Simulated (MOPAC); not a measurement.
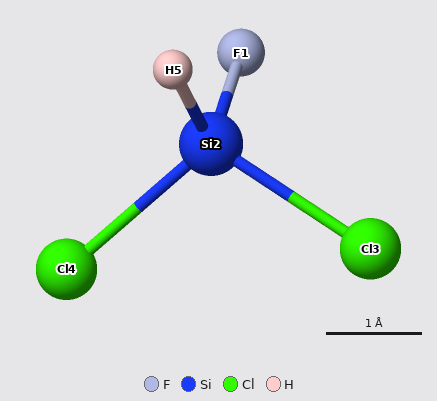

*The input geometry (ball-and-stick view, seen at a tilt; atoms are numbered from 1 in the order of the input).*

Bond lengths as drawn: Cl–Si 2.07 Å, F–Si 1.61 Å and H–Si 1.45 Å.

## Frequency calculation of SiHCl$_{2}$F

SiHCl$_{2}$F, computed with AM1, closed shell (MOPAC 23.2.5).

The geometry was optimised with AM1.

**The input (cl2fhsi.mop)**
```
AM1 FORCE THERMO(200,600,200) THREADS=1 AUX(PRECISION=6)
Cl2FHSi

F 0.068138 1 -0.716482 1 1.519674 1
Si 0.123920 1 -0.062058 1 0.045761 1
Cl -0.524000 1 1.902246 1 0.109135 1
Cl -1.109279 1 -1.104668 1 -1.248231 1
H 1.479098 1 -0.089871 1 -0.477337 1
```

Launch command:
```bash
mopac cl2fhsi.mop
```

**The program's output**
```
MOPAC v23.2.5
AM1 CALCULATION RESULTS

 *  AM1        - The AM1 Hamiltonian to be used
 *  FORCE      - FORCE CALCULATION SPECIFIED
 *  THREADS=1  - MULTI-THREADING NOT USED
 *  AUX        - OUTPUT AUXILIARY INFORMATION
 *  THERMO     - THERMODYNAMIC QUANTITIES TO BE CALCULATED
AM1 FORCE THERMO(200,600,200) THREADS=1 AUX(PRECISION=6)
 Cl2FHSi

   ATOM   CHEMICAL          X               Y               Z
  NUMBER   SYMBOL      (ANGSTROMS)     (ANGSTROMS)     (ANGSTROMS)

     1       F          0.06813800  *  -0.71648200  *   1.51967400  *
     2      Si          0.12392000  *  -0.06205800  *   0.04576100  *
     3      Cl         -0.52400000  *   1.90224600  *   0.10913500  *
     4      Cl         -1.10927900  *  -1.10466800  *  -1.24823100  *
     5       H          1.47909800  *  -0.08987100  *  -0.47733700  *

          CARTESIAN COORDINATES

    NO.       ATOM           X           Y           Z

     1         F          0.0681     -0.7165      1.5197
     2        Si          0.1239     -0.0621      0.0458
     3        Cl         -0.5240      1.9022      0.1091
     4        Cl         -1.1093     -1.1047     -1.2482
     5         H          1.4791     -0.0899     -0.4773

           Empirical Formula: H F Si Cl2  =     5 atoms

      MOLECULAR POINT GROUP   :   Cs

      RHF CALCULATION, NO. OF DOUBLY OCCUPIED LEVELS = 13

          HEAT OF FORMATION =    -173.754761 KCALS/MOLE

          CARTESIAN COORDINATE DERIVATIVES

   NUMBER  ATOM         X            Y            Z

     1       F     -0.000616     0.000841     0.001570
     2      Si      0.001272    -0.001591     0.002348
     3      Cl     -0.000105     0.005203    -0.002097
     4      Cl      0.001234    -0.000573     0.002884
     5       H     -0.001786    -0.003880    -0.004705

 DIPOLE           X         Y         Z       TOTAL
 POINT-CHG.     0.350    -0.827     1.413     1.674
 HYBRID        -0.443     0.022    -0.038     0.445
 SUM           -0.093    -0.805     1.375     1.596

          GRADIENT NORM =   0.00976

          MOLECULAR WEIGHT =  119.00

          ROTATIONAL CONSTANTS IN CM(-1)

          A =    0.14843956   B =    0.08009614   C =    0.05598455

           PRINCIPAL MOMENTS OF INERTIA IN UNITS OF 10**(-40)*GRAM-CM**2

          A =      188.5801   B =      349.4894   C =      500.0086

          ORIENTATION OF MOLECULE IN FORCE CALCULATION

    NO.       ATOM         X         Y         Z

     1          F      -1.7872   -0.2896    0.4945
     2         Si      -0.1736   -0.2896    0.4945
     3         Cl       0.5427    1.6519    0.4945
     4         Cl       0.5429   -1.2395   -1.1986
     5          H       0.3398   -0.9765    1.6673

    FIRST DERIVATIVES WILL BE USED IN THE CALCULATION OF SECOND DERIVATIVES

          ESTIMATED TIME TO COMPLETE CALCULATION =        0.23 SECONDS

    FOR POINT-GROUP Cs   THERE ARE   2 UNIQUE SYMMETRY FUNCTIONS.

 STEP:   1 TIME =     0.00 SECS, INTEGRAL =      0.00 TIME LEFT: 172800.00
 STEP:   2 TIME =     0.01 SECS, INTEGRAL =      0.01 TIME LEFT: 172799.99
 STEP:   3 TIME =     0.00 SECS, INTEGRAL =      0.01 TIME LEFT: 172799.99
 STEP:   4 TIME =     0.00 SECS, INTEGRAL =      0.01 TIME LEFT: 172799.99
 STEP:   5 TIME =     0.00 SECS, INTEGRAL =      0.01 TIME LEFT: 172799.99
 STEP:   6 TIME =     0.00 SECS, INTEGRAL =      0.01 TIME LEFT: 172799.99
 STEP:   7 TIME =     0.00 SECS, INTEGRAL =      0.01 TIME LEFT: 172799.99
 STEP:   8 TIME =     0.01 SECS, INTEGRAL =      0.02 TIME LEFT: 172799.98
 STEP:   9 TIME =     0.00 SECS, INTEGRAL =      0.02 TIME LEFT: 172799.98
 STEP:  10                       INTEGRAL =      0.02 TIME LEFT: 172799.98
 STEP:  11                       INTEGRAL =      0.02 TIME LEFT: 172799.98
 STEP:  12                       INTEGRAL =      0.02 TIME LEFT: 172799.98
 STEP:  13 TIME =     0.00 SECS, INTEGRAL =      0.02 TIME LEFT: 172799.98
 STEP:  14 TIME =     0.01 SECS, INTEGRAL =      0.02 TIME LEFT: 172799.98
 STEP:  15 TIME =     0.00 SECS, INTEGRAL =      0.02 TIME LEFT: 172799.98

(To convert to Hartree/Bohr^2, multiply by (10^(-21) x N x a0^2)/(4.184 x 627.51) =  0.0642)

           FORCE MATRIX IN MILLIDYNES/ANGSTROM

                  F  1      Si  2      Cl  3      Cl  4       H  5
 ------------------------------------------------------------------
     F    1   9.060780
    Si    2   8.542242  10.592813
    Cl    3   0.372409   1.303989   1.838460
    Cl    4   0.372763   1.304700   0.229707   1.838460
     H    5   0.249224   2.628449   0.197764   0.197747   2.851612

          HEAT OF FORMATION =    -173.754761 KCALS/MOLE

          ZERO POINT ENERGY       8.967 KCAL/MOL

           NORMAL COORDINATE ANALYSIS (Total motion = 1 Angstrom)

   Root No.       1         2         3         4         5         6         7         8

                 1 A'      1 A"      2 A'      3 A'      2 A"      3 A"      4 A'      5 A'

                 149.5     224.5     259.3     397.5     431.8     698.4     747.2    1150.7

           1   -0.1207   -0.0000    0.1391   -0.0933    0.0000   -0.0000   -0.0252    0.5073
           2   -0.0436    0.3215    0.1217    0.0045   -0.0143    0.0113    0.0145    0.0002
           3    0.0744    0.1882   -0.2078   -0.0076   -0.0084    0.0066   -0.0247   -0.0004
           4   -0.1212    0.0000    0.1386   -0.0919   -0.0000    0.0000   -0.0225   -0.3430
           5   -0.0544   -0.0885   -0.1054   -0.1237    0.3176   -0.0293   -0.0100   -0.0028
           6    0.0930   -0.0518    0.1800    0.2113    0.1860   -0.0172    0.0171    0.0047
           7    0.0829   -0.1210   -0.0922    0.0633   -0.0566   -0.0007    0.0035    0.0003
           8   -0.1464   -0.0630   -0.0450    0.1745   -0.1696   -0.0091   -0.0052    0.0005
           9   -0.1640   -0.0025   -0.0513   -0.0114    0.0026    0.0092    0.0021    0.0003
          10    0.0829    0.1210   -0.0922    0.0633    0.0566    0.0007    0.0035    0.0003
          11    0.2147   -0.0330    0.0668   -0.0755   -0.0807    0.0036    0.0007   -0.0005
          12    0.0474   -0.0537    0.0141   -0.1578   -0.1491   -0.0125    0.0055   -0.0003
          13   -0.1789    0.0000    0.0002   -0.1338   -0.0000   -0.0000    0.8595   -0.0284
          14   -0.0644   -0.2175   -0.1224   -0.1201    0.2224    0.7999    0.1639    0.0736
          15    0.1099   -0.1274    0.2090    0.2052    0.1303    0.4684   -0.2799   -0.1257

   Root No.       9

                 6 A'

                2213.8

           1    0.0016
           2    0.0007
           3   -0.0011
           4   -0.0136
           5    0.0152
           6   -0.0260
           7   -0.0000
           8    0.0005
           9   -0.0003
          10   -0.0000
          11    0.0000
          12   -0.0006
          13    0.3488
          14   -0.4540
          15    0.7753

           MASS-WEIGHTED COORDINATE ANALYSIS (NORMAL COORDINATES)

   Root No.       1         2         3         4         5         6         7         8

                 1 A'      1 A"      2 A'      3 A'      2 A"      3 A"      4 A'      5 A'

                 149.5     224.5     259.3     397.5     431.8     698.4     747.2    1150.7

           1   -0.2325   -0.0000    0.2951   -0.1892    0.0000   -0.0000   -0.1155    0.7714
           2   -0.0839    0.6745    0.2581    0.0090   -0.0252    0.0514    0.0663    0.0004
           3    0.1433    0.3949   -0.4407   -0.0155   -0.0147    0.0301   -0.1132   -0.0006
           4   -0.2838    0.0000    0.3574   -0.2266   -0.0000    0.0000   -0.1253   -0.6341
           5   -0.1275   -0.2256   -0.2718   -0.3052    0.6792   -0.1625   -0.0557   -0.0052
           6    0.2177   -0.1321    0.4643    0.5212    0.3977   -0.0951    0.0951    0.0088
           7    0.2181   -0.3469   -0.2671    0.1754   -0.1360   -0.0044    0.0216    0.0007
           8   -0.3853   -0.1806   -0.1304    0.4837   -0.4073   -0.0569   -0.0323    0.0010
           9   -0.4317   -0.0072   -0.1487   -0.0315    0.0062    0.0575    0.0133    0.0006
          10    0.2180    0.3469   -0.2671    0.1754    0.1360    0.0044    0.0216    0.0007
          11    0.5650   -0.0946    0.1935   -0.2092   -0.1939    0.0223    0.0042   -0.0010
          12    0.1248   -0.1539    0.0409   -0.4372   -0.3582   -0.0778    0.0347   -0.0006
          13   -0.0794    0.0000    0.0001   -0.0625   -0.0000   -0.0000    0.9062   -0.0099
          14   -0.0286   -0.1051   -0.0598   -0.0561    0.0901    0.8401    0.1728    0.0258
          15    0.0488   -0.0615    0.1021    0.0959    0.0528    0.4920   -0.2951   -0.0440

   Root No.       9

                 6 A'

                2213.8

           1    0.0072
           2    0.0029
           3   -0.0049
           4   -0.0732
           5    0.0819
           6   -0.1399
           7   -0.0001
           8    0.0030
           9   -0.0018
          10   -0.0001
          11    0.0001
          12   -0.0035
          13    0.3561
          14   -0.4635
          15    0.7916

          DESCRIPTION OF VIBRATIONS

 VIBRATION          1    1A'         ATOM PAIR     ENERGY CONTRIBUTION    RADIAL
 FREQUENCY           149.54         Si2 -- Cl4         +31.5% (163.5%)      0.6%
 TRANSITION DIPOLE   1.1071         Si2 -- Cl3         +31.5% (163.5%)      0.6%
 TRAVEL (Ang.)       0.2018         Si2 -- H 5         +27.6% (153.1%)     15.4%
 REDUCED MASS       11.0762         F 1 -- Si2          +9.4% ( 89.1%)     26.1%
 EFFECTIVE MASS     40.9444
 FORCE CONSTANT      0.1459

 VIBRATION          2    1A"         ATOM PAIR     ENERGY CONTRIBUTION    RADIAL
 FREQUENCY           224.49         F 1 -- Si2         +54.2% ( 86.2%)      0.0%
 TRANSITION DIPOLE   1.0779         Si2 -- H 5         +16.8% ( 48.0%)      0.0%
 TRAVEL (Ang.)       0.1839         Si2 -- Cl3         +14.5% ( 44.5%)      4.4%
 REDUCED MASS        8.8799         Si2 -- Cl4         +14.5% ( 44.5%)      4.4%
 EFFECTIVE MASS     26.0739
 FORCE CONSTANT      0.2637

 VIBRATION          3    2A'         ATOM PAIR     ENERGY CONTRIBUTION    RADIAL
 FREQUENCY           259.28         Si2 -- Cl4         +30.4% (150.5%)      0.9%
 TRANSITION DIPOLE   2.3355         Si2 -- Cl3         +30.4% (150.5%)      0.9%
 TRAVEL (Ang.)       0.1797         F 1 -- Si2         +20.9% (124.8%)      0.4%
 REDUCED MASS        8.0528         Si2 -- H 5         +18.3% (116.9%)     88.6%
 EFFECTIVE MASS     42.6846
 FORCE CONSTANT      0.3190

 VIBRATION          4    3A'         ATOM PAIR     ENERGY CONTRIBUTION    RADIAL
 FREQUENCY           397.51         Si2 -- Cl3         +34.1% ( 97.6%)     71.0%
 TRANSITION DIPOLE   2.5723         Si2 -- Cl4         +34.1% ( 97.6%)     71.0%
 TRAVEL (Ang.)       0.1309         F 1 -- Si2         +17.6% ( 70.2%)      0.4%
 REDUCED MASS        9.8962         Si2 -- H 5         +14.2% ( 63.1%)     60.2%
 EFFECTIVE MASS     35.0077
 FORCE CONSTANT      0.9213

 VIBRATION          5    2A"         ATOM PAIR     ENERGY CONTRIBUTION    RADIAL
 FREQUENCY           431.84         Si2 -- Cl4         +31.4% ( 85.7%)     84.1%
 TRANSITION DIPOLE   4.5002         Si2 -- Cl3         +31.4% ( 85.7%)     84.1%
 TRAVEL (Ang.)       0.1088         F 1 -- Si2         +19.5% ( 67.7%)      0.0%
 REDUCED MASS       13.1870         Si2 -- H 5         +17.7% ( 64.5%)      0.0%
 EFFECTIVE MASS     30.6183
 FORCE CONSTANT      1.4489

 VIBRATION          6    3A"         ATOM PAIR     ENERGY CONTRIBUTION    RADIAL
 FREQUENCY           698.42         Si2 -- H 5         +97.2% ( 98.4%)      0.0%
 TRANSITION DIPOLE   1.0651         F 1 -- Si2          +1.1% ( 10.5%)      0.0%
 TRAVEL (Ang.)       0.3198         Si2 -- Cl3          +0.8% (  9.1%)     27.6%
 REDUCED MASS        0.9442         Si2 -- Cl4          +0.8% (  9.1%)     27.6%
 EFFECTIVE MASS      1.6081
 FORCE CONSTANT      0.2713

 VIBRATION          7    4A'         ATOM PAIR     ENERGY CONTRIBUTION    RADIAL
 FREQUENCY           747.24         Si2 -- H 5         +95.3% ( 97.6%)      0.3%
 TRANSITION DIPOLE   0.9090         Si2 -- Cl3          +1.9% ( 13.8%)     18.4%
 TRAVEL (Ang.)       0.3120         Si2 -- Cl4          +1.9% ( 13.8%)     18.4%
 REDUCED MASS        0.9269         F 1 -- Si2          +0.9% (  9.3%)      0.2%
 EFFECTIVE MASS      1.6112
 FORCE CONSTANT      0.3049

 VIBRATION          8    5A'         ATOM PAIR     ENERGY CONTRIBUTION    RADIAL
 FREQUENCY          1150.65         F 1 -- Si2         +65.5% (100.2%)    100.0%
 TRANSITION DIPOLE   4.4452         Si2 -- Cl4         +11.6% ( 42.2%)     12.6%
 TRAVEL (Ang.)       0.0721         Si2 -- Cl3         +11.6% ( 42.2%)     12.6%
 REDUCED MASS       11.2713         Si2 -- H 5         +11.3% ( 41.6%)      6.8%
 EFFECTIVE MASS     22.5259
 FORCE CONSTANT      8.7926

 VIBRATION          9    6A'         ATOM PAIR     ENERGY CONTRIBUTION    RADIAL
 FREQUENCY          2213.84         Si2 -- H 5         +99.4% (100.0%)    100.0%
 TRANSITION DIPOLE   0.0990         F 1 -- Si2          +0.2% (  4.6%)     20.9%
 TRAVEL (Ang.)       0.1769         Si2 -- Cl3          +0.2% (  4.4%)      7.8%
 REDUCED MASS        0.9730         Si2 -- Cl4          +0.2% (  4.4%)      7.8%
 EFFECTIVE MASS      1.3194
 FORCE CONSTANT      2.8098

      SYMMETRY NUMBER FOR POINT-GROUP Cs  =  1

          SYSTEM IS A GROUND STATE

 Cl2FHSi

          MOLECULE IS NOT LINEAR

          THERE ARE  9 GENUINE VIBRATIONS IN THIS SYSTEM
          THIS THERMODYNAMICS CALCULATION IS LIMITED TO
          MOLECULES WHICH HAVE NO INTERNAL ROTATIONS

                    CALCULATED THERMODYNAMIC PROPERTIES
                                          *
   TEMP. (K)   PARTITION FUNCTION   H.O.F.    ENTHALPY  HEAT CAPACITY ENTROPY
                                   KCAL/MOL   CAL/MOLE    CAL/K/MOL  CAL/K/MOL

 298.00  VIB.     0.5886D+01                  1543.0754    10.1456     8.7006
         ROT.     0.2048D+06                   888.2803     2.9808    27.2837
         INT.     0.1205D+07                  2431.3557    13.1264    35.9843
         TRA.     0.1255D+28                  1480.4672     4.9680    40.2342
         TOT.                     -173.755    3911.8229    18.0944    76.2185

 200.00  VIB.     0.2518D+01                   667.3681     7.5368     5.1717
         ROT.     0.1126D+06                   596.1613     2.9808    26.0951
         INT.     0.2835D+06                  1263.5294    10.5176    31.2668
         TRA.     0.6900D+27                   993.6021     4.9680    38.2531
         TOT.                     -175.409    2257.1315    15.4856    69.5199

 400.00  VIB.     0.1416D+02                  2674.4649    11.9172    11.9530
         ROT.     0.3185D+06                  1192.3226     2.9808    28.1612
         INT.     0.4509D+07                  3866.7875    14.8981    40.1142
         TRA.     0.1952D+28                  1987.2043     4.9680    41.6967
         TOT.                     -171.813    5853.9917    19.8661    81.8109

 600.00  VIB.     0.6883D+02                  5285.3959    13.9770    17.2181
         ROT.     0.5851D+06                  1788.4838     2.9808    29.3698
         INT.     0.4027D+08                  7073.8797    16.9578    46.5879
         TRA.     0.3585D+28                  2980.8064     4.9680    43.7111
         TOT.                     -167.612   10054.6861    21.9258    90.2989

   *: NOTE: HEATS OF FORMATION ARE RELATIVE TO THE
            ELEMENTS IN THEIR STANDARD STATE AT 298K
              (=  Standard Enthalpy of Formation).

            Hvib:  Zero-point energy is not included.
                   frequencies of less than zero cm-1 are not included.
            Hrot = (3/2)RT
            Htra = (3/2)RT + pV = (5/2)RT

            Heat capacity is Cp, not Cv

           FORCE CONSTANT IN CARTESIAN COORDINATES (Millidynes/A)

    ATOM   CHEMICAL       X               Y               Z
   NUMBER   SYMBOL  FORCE CONSTANT  FORCE CONSTANT  FORCE CONSTANT

      1       F        9.048003        0.352111        0.326482
      2      Si        9.695471        2.584773        3.217259
      3      Cl        0.428035        1.592402        0.157255
      4      Cl        0.428133        0.506781        1.242778
      5       H        0.641855        0.841746        1.925862

 *                    *
 * JOB ENDED NORMALLY *
 *                    *

 TOTAL JOB TIME:             0.06 SECONDS

 == MOPAC DONE ==
```

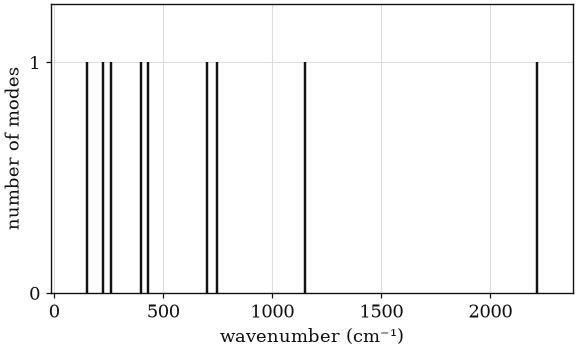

*Harmonic vibrational wavenumbers from the force constants; neighbouring modes closer than 9 cm⁻¹ are counted in one stick.*

9 modes from 150 to 2214 cm⁻¹, none imaginary.

**Key numbers**

- outcome: converged
- heat of formation: −173.75 kcal/mol
- basis functions: 17
- zero-point energy: 0.014291 hartree
- wavenumbers, lowest and highest: 150 and 2214 cm⁻¹
- hardware: 1 thread of AMD EPYC (Zen 3), 16 GiB of memory available, shared host
- peak memory: 0.069 GiB

**Remarks**

MOPAC's energies along a path are heats of formation.
